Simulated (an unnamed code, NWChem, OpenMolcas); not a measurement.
A small benchmark: dipole moment

8 molecules; the dipole moment in D, computed less measured. Shapes, held fixed at every level: PBE0-D4/def2-TZVP; PN at the measured bond length. No vibrational averaging. Dipoles are compared by magnitude; molecules under 1 D, whose direction can flip, are left out. Programs: unnamed code, NWChem 7.3.0, OpenMolcas 26.06. A level may come from different programs for different species; with the same settings they agree closely. Measured values: NIST CCCBDB.

Levels: A = HF/def2-SVP; B = B3LYP/6-31G* (Cartesian functions); C = PBE0/def2-SVP.

```csv
molecule,measured,A,B,C
HCl (SMILES Cl),1.08,+0.33,+0.38,+0.29
PN (phosphorus nitride),2.75,+0.21,-0.29,-0.21
C2H2O (ethenone),1.42,+0.26,-0.01,-0.07
CH2F2 (difluoromethane),1.97,+0.30,-0.28,-0.11
C2H3F (SMILES C=CF),1.43,+0.23,-0.23,-0.12
C2HF3 (trifluoroethylene),1.40,+0.16,-0.29,-0.19
C2H5F (SMILES CCF),1.96,+0.20,-0.26,-0.12
C2H5N (N-methylmethanimine),1.53,+0.21,-0.12,-0.09
```

Which level does best on this set, which worst, and which err to one side?


```json
{"level": "HF/def2-SVP", "kind": "Hartree–Fock", "mean error": "+0.238", "mean absolute error": "0.238", "worst case": "HCl"}
{"level": "B3LYP/6-31G* (Cartesian functions)", "kind": "global hybrid", "mean error": "-0.138", "mean absolute error": "0.232", "worst case": "HCl"}
{"level": "PBE0/def2-SVP", "kind": "global hybrid", "mean error": "-0.077", "mean absolute error": "0.150", "worst case": "HCl"}
```

On this set PBE0/def2-SVP has the smallest mean absolute error and HF/def2-SVP the largest. HF/def2-SVP is too high in 8 of 8; B3LYP/6-31G* (Cartesian functions) is too low in 7 of 8; PBE0/def2-SVP is too low in 7 of 8. The tabulated values of HCl, C2HF3 are in doubt (older tables, estimates, or at odds with other calculations) and kept here. Over the 6 molecules whose values aren't doubted the mean absolute errors are A 0.235; B 0.198; C 0.120. The largest two are near a tie. The set is small.

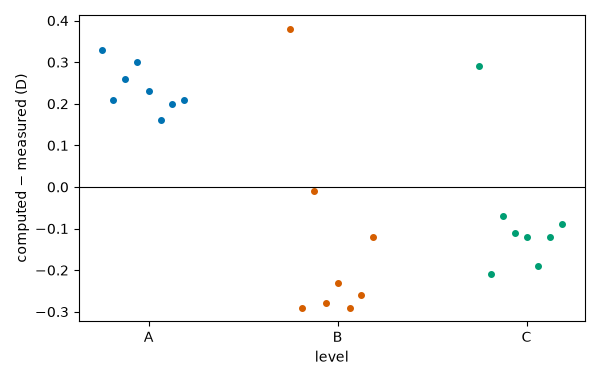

Errors of each level, one point a molecule.

Run times: PBE0-D4/def2-TZVP vibrational analysis in the unnamed code (7 runs, 2 to 8 atoms), 1.5 to 58 s each on 2 threads. The times give a sense of scale. Some hosts were shared, so the times are rough. The unnamed code was a development build.
